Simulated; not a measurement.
# CH6BNSi: comparison of dispersion corrections from a Python script

Aim: a comparison of dispersion corrections, for CH6BNSi, run from a script. SMILES: N=CB[SiH3].

Program: the Python package of the program. The levels of theory stand in the script. These are calculated values, not measurements.

### 1 Starting point

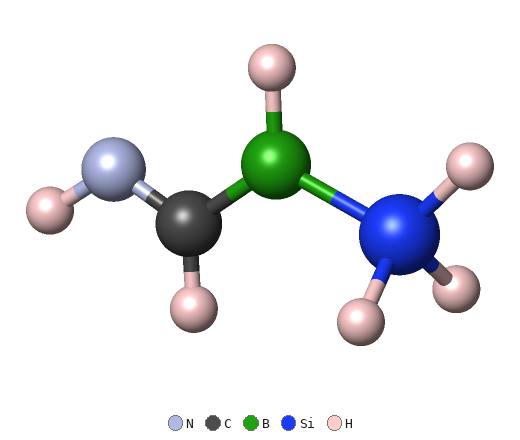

The structure that the script starts from, seen from a chosen angle (nitrogen light blue, carbon dark grey, boron green, silicon blue, hydrogen pink).

The script holds or builds the structure itself.

### 2 Script

The input, disp_ch6bnsi.py:

```python
# -*- coding: utf-8 -*-
"""Dispersion corrections for CH6BNSi."""

import logging
import sys

import dft as az

logging.basicConfig(stream=sys.stdout, format="%(levelname)s:%(name)s:%(message)s")
logger = logging.getLogger("dft_job")
logger.setLevel(logging.INFO)

BASIS_SET = "def2-SVP"

system = (
    az.Crystal.molecule()
    .atom("N", (-0.5344, 1.2734, -1.9974))
    .atom("C", (-0.6726, 0.6099, -0.9435))
    .atom("B", (0.5964, 0.1378, -0.2297))
    .atom("Si", (0.5804, -0.9215, 1.3957))
    .atom("H", (-1.4309, 1.6304, -2.5136))
    .atom("H", (-1.6421, 0.3605, -0.5429))
    .atom("H", (1.7187, 0.4256, -0.6414))
    .atom("H", (-0.1764, -2.1622, 1.0984))
    .atom("H", (1.8629, -1.2303, 1.9242))
    .atom("H", (-0.2188, -0.1749, 2.4531))
)

calculation = system.calculation().basis(gaussian=BASIS_SET)
for name in ["r2scan", "pbe0"]:
    for correction in ("d3bj", "d4"):
        r = calculation.functional(name, dispersion=correction).run(threads=1, pin="off").report
        logger.info(f"{name:8s} {correction:5s} total {r['free_energy_ev']:.5f} eV, of which dispersion {1000 * r['dispersion']['energy']['ev']:.2f} meV")
```

### 3 Running it

Launch:

```console
$ python disp_ch6bnsi.py
```

Output:

```text
DeckWarning: the engine holds no damping parameters fitted to this dispersion correction and functional, so the run takes those fitted to r2scan beside the three-body term, which d3bj leaves out (hamiltonian.dispersion, under Limitations)
INFO:dft_job:r2scan   d3bj  total -11168.58111 eV, of which dispersion -52.77 meV
INFO:dft_job:r2scan   d4    total -11168.57154 eV, of which dispersion -43.20 meV
INFO:dft_job:pbe0     d3bj  total -11164.11883 eV, of which dispersion -163.45 meV
INFO:dft_job:pbe0     d4    total -11164.10231 eV, of which dispersion -146.93 meV
```

(Warnings from the package without file and line.)

It took 11 s on 1 thread of Arm Neoverse V2, shared host; peak memory 0.24 GiB.

### 4 What each run gave

One row for each of the 4 runs:

| run | functional | dispersion | energy (eV) | SCF cycles | CPU time (s) |
| --- | --- | --- | --- | --- | --- |
| 1 | r2scan | d3bj | -11168.5811 | 17 | 3.4 |
| 2 | r2scan | d4 | -11168.5715 | 17 | 3.5 |
| 3 | pbe0 | d3bj | -11164.1188 | 16 | 2 |
| 4 | pbe0 | d4 | -11164.1023 | 16 | 2 |

Totals under unlike functionals or potentials can't be compared directly.

### 5 What came out

| quantity | value |
| --- | --- |
| dispersion energy | -163.45 to -43.2 meV |
| runs compared | 4 |

What this shows: The dispersion term depends on the functional it is damped for, so it isn't a property of the molecule alone. All 4 runs converged (16 to 17 cycles). Reading the output:
- The geometry is a force-field or estimated start, not a minimum of this method, and the basis set is short of its limit. D4 holds the three-body term, and d3bj doesn't.
- A dispersion term here runs with damping parameters fitted for another variant or functional.
